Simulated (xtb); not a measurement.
Single-point calculation of C₂H₃BF₃N

C₂H₃BF₃N (B(NCMe)F3), computed with GFN1-xTB (xtb 6.7.1).

The run did not end well. The geometry comes from this level: GFN2-xTB.

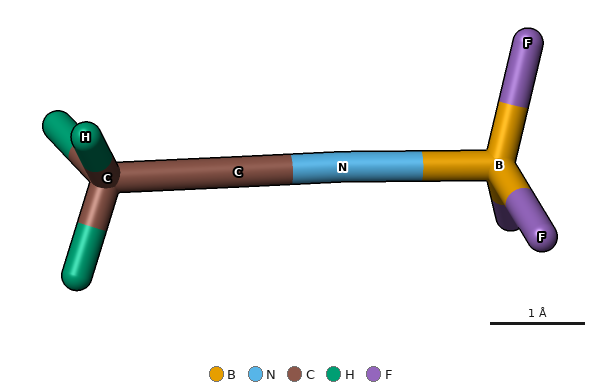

Figure 1. The input geometry (stick view, seen at a tilt). Bond lengths as drawn: B–F 1.34 to 1.35 Å, B–N 1.69 Å, C–C 1.42 Å, C–H 1.09 Å and C–N 1.14 Å.

What the run reported

| quantity | value |
| --- | --- |
| outcome | not converged |
| electrons treated | 40 |
| basis functions | 34 |
| HOMO | −13.24 eV |
| LUMO | −8.03 eV |
| hardware | 1 thread of Intel Xeon @ 2.50GHz (Skylake/Cascade Lake), 189 GiB of memory available, shared host |
| peak memory | 0.072 GiB |

What went wrong

Settings chosen away from the usual ones: method = gfn1-xtb; task = energy; x = {"max_iter": 5}. The run did not converge. Its last values are not results.

Input (geom.xyz)
```
10
B(NCMe)F3
B     -0.00001000     0.00581000    -2.16743000
N     -0.03721000     0.02011000    -0.48114000
C     -0.01695000     0.00735000     0.66063000
C      0.00321000    -0.00722000     2.07800000
H     -1.01919000    -0.04403000     2.45417000
H      0.49399000     0.89548000     2.44200000
H      0.55080000    -0.88457000     2.42286000
F      1.31777000     0.00355000    -2.43747000
F     -0.64708000     1.13615000    -2.49690000
F     -0.64533000    -1.13263000    -2.47473000
```

Run as:
```bash
xtb --iterations 5 --sp --gfn 1 -- geom.xyz > run.log
```

What the program printed
```
* xtb version 6.7.1
   ID    Z sym.   atoms
    1    5 B      1
    2    7 N      2
    3    6 C      3, 4
    4    1 H      5-7
    5    9 F      8-10

           -------------------------------------------------
          |                Calculation Setup                |
           -------------------------------------------------

          program call               : xtb --iterations 5 --sp --gfn 1 -- geom.xyz
          coordinate file            : geom.xyz
          omp threads                :                     1

           -------------------------------------------------
          |                 G F N 1 - x T B                 |
           -------------------------------------------------

      * Hamiltonian:
        H0-scaling (s, p, d)           1.850000    2.250000    2.000000
        zeta-weighting                 0.000000
      * Dispersion:
        s8                             2.400000
        a1                             0.630000
        a2                             5.000000
        s9                             0.000000
      * Repulsion:
        kExp                           1.500000
        rExp                           1.000000
      * Coulomb:
        alpha                          2.000000
        third order                    atomic
        anisotropic                    false
      * Halogen bond correction:
        rad-scale                      1.300000
        damping                        0.440000

          ...................................................
          :                      SETUP                      :
          :.................................................:
          :  # basis functions                  34          :
          :  # atomic orbitals                  34          :
          :  # shells                           20          :
          :  # electrons                        40          :
          :  # halogen bonds                     0          :
          :  max. iterations                     5          :
          :  Hamiltonian                  GFN1-xTB          :
          :  restarted?                      false          :
          :  GBSA solvation                  false          :
          :  PC potential                    false          :
          :  electronic temp.          300.0000000     K    :
          :  accuracy                    1.0000000          :
          :  -> integral cutoff          0.2500000E+02      :
          :  -> integral neglect         0.1000000E-07      :
          :  -> SCF convergence          0.1000000E-05 Eh   :
          :  -> wf. convergence          0.2000000E-04 e    :
          :  Broyden damping             0.4000000          :
          :  net charge                          0          :
          :  unpaired electrons                  0          :
          ...................................................

 iter      E             dE          RMSdq      gap      omega  full diag
   1    -26.0641452 -0.260641E+02  0.839E+00    7.35       0.0  T
   2    -26.1853131 -0.121168E+00  0.483E+00    6.39       1.0  T
   3    -26.1846919  0.621290E-03  0.150E+00    5.18       1.0  T
   4    -26.1887444 -0.405258E-02  0.581E-01    5.04       1.0  T
   5    -26.1907612 -0.201672E-02  0.910E-02    5.21       1.0  T

   *** convergence criteria cannot be satisfied within 5 iterations ***

         #    Occupation            Energy/Eh            Energy/eV
      -------------------------------------------------------------
         1        2.0000           -0.8345355             -22.7089
       ...           ...                  ...                  ...
        14        2.0000           -0.5350659             -14.5599
        15        2.0000           -0.4984409             -13.5633
        16        2.0000           -0.4972666             -13.5313
        17        2.0000           -0.4972414             -13.5306
        18        2.0000           -0.4866032             -13.2411
        19        2.0000           -0.4865544             -13.2398
        20        2.0000           -0.4865159             -13.2388 (HOMO)
        21                         -0.2949612              -8.0263 (LUMO)
        22                         -0.2948887              -8.0243
        23                         -0.2058706              -5.6020
        24                         -0.1331881              -3.6242
        25                         -0.1330975              -3.6218
       ...                                ...                  ...
        34                          1.2960155              35.2664
      -------------------------------------------------------------
                  HL-Gap            0.1915547 Eh            5.2125 eV
             Fermi-level           -0.3907385 Eh          -10.6325 eV

 SCC (total)                   0 d,  0 h,  0 min,  0.020 sec
 SCC setup                      ...        0 min,  0.000 sec (  0.968%)
 Dispersion                     ...        0 min,  0.000 sec (  0.400%)
 classical contributions        ...        0 min,  0.000 sec (  0.258%)
 integral evaluation            ...        0 min,  0.005 sec ( 25.347%)
 iterations                     ...        0 min,  0.004 sec ( 20.788%)
 molecular gradient             ...        0 min,  0.010 sec ( 49.742%)
 printout                       ...        0 min,  0.000 sec (  2.338%)

########################################################################
[ERROR] Program stopped due to fatal error
-3- Single point calculation terminated
-2- xtb_calculator_singlepoint: Electronic structure method terminated
-1- scf: Self consistent charge iterator did not converge
########################################################################
```

Standard error
```
ERROR STOP
Error termination. Backtrace:
abnormal termination of xtb
```

Timing: the xtb run behind this (10 atoms in its input) lasted 0.15 s of wall time on one thread of Intel Xeon at 2.5 GHz (Skylake/Cascade Lake). The machine was shared with other jobs.
